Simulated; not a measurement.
# Bands of WTeS along high-symmetry lines

A single layer of WTeS with a hexagonal cell, 3.4 Å from its lowest to its highest nuclei, a = 3.285 Å in the plane. The bands below were calculated with the PBEsol functional (a plane-wave cutoff of 420 eV and 6 × 6 × 1 k-points). Dots are the computed points. Zero is the top of the valence band.

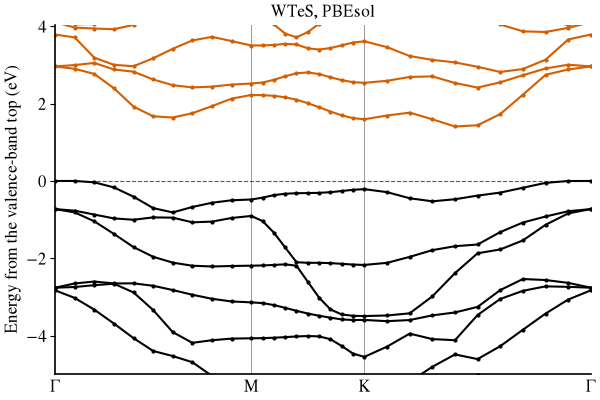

On the lines shown, the highest filled state is at Γ, the lowest empty one between K and Γ (about 40 % of the way from K). The gap between them is 1.41 eV and indirect; the smallest vertical gap is 1.81 eV, at K. Gaps from PBEsol tend to fall short of measured ones, often by a third or more. Spin–orbit coupling is left out.

| point | highest filled (eV) | lowest empty (eV) | difference (eV) |
| --- | --- | --- | --- |
| Γ | 0.00 | 2.96 | 2.96 |
| M | −0.48 | 2.22 | 2.70 |
| K | −0.21 | 1.60 | 1.81 |

Cost of the run (SCF and bands, PBEsol, TeWS, 3 atoms, k-mesh 6×6×1, cutoff 420 eV): 3.7 s of wall time on 4 threads of Arm Neoverse V2, shared host.
